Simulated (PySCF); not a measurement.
Input

```
{"job": {"kind": "nmr", "xc": "PBE0", "basis": "pcSseg-1"}, "charge": 0, "multiplicity": 1}
Cl     1.286349    -0.009918    -0.109304
C     -0.432927    -0.138426    -0.255674
C     -1.111485    -1.302139    -0.265409
Si    -2.912565    -0.834225    -0.451475
C     -2.530102     1.002636    -0.498047
C     -1.194869     1.128483    -0.379275
H     -0.617118    -2.270161    -0.183344
H     -3.766326    -1.236292     0.707231
H     -3.541273    -1.350663    -1.704904
H     -3.189817     1.867392    -0.591326
H     -0.649491     2.077241    -0.366657
```

Launched as:

```sh
OMP_NUM_THREADS=1 python probes_run.py task.json out
```

Geometry: PBE0-D3(BJ)/def2-SVP.

Computed with PBE0/pcSseg-1, SCF density, gas phase, non-relativistic (PySCF 2.14.0).

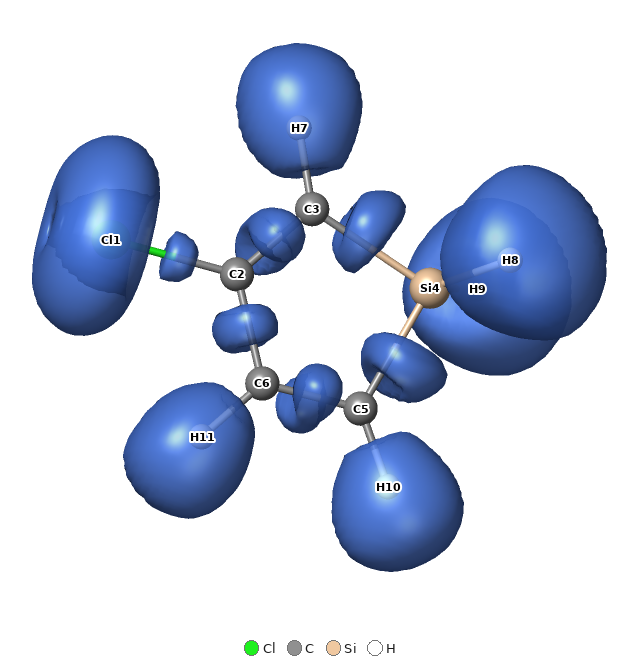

C4H5ClSi. Isosurface of the electron localisation function at 0.8 (blue), seen at a tilt. Core shells and regions of very low density are left out.

Describe the localisation domains.

Answer. At this value the surface marks out three regions between bonded C–C atoms (shared pairs), one region between bonded C–Cl atoms (shared pairs), two regions between bonded C–Si atoms (shared pairs), five regions around hydrogen nuclei and one ring or bowl of non-bonding electrons around Cl.

Values along some short contacts:
C–C (1.35 Å): the ELF peaks at about 0.90 between the atoms (localised, covalent bonding). C–Cl (1.73 Å): the ELF peaks at about 0.90 between the atoms; localised, covalent bonding.

Run time: the PBE0/pcSseg-1 NMR shielding run behind this (11 atoms in its input) took 15 s of wall time on one thread of Arm Neoverse V2, with a peak memory of 0.76 GiB. The host was shared, so the time is rough.
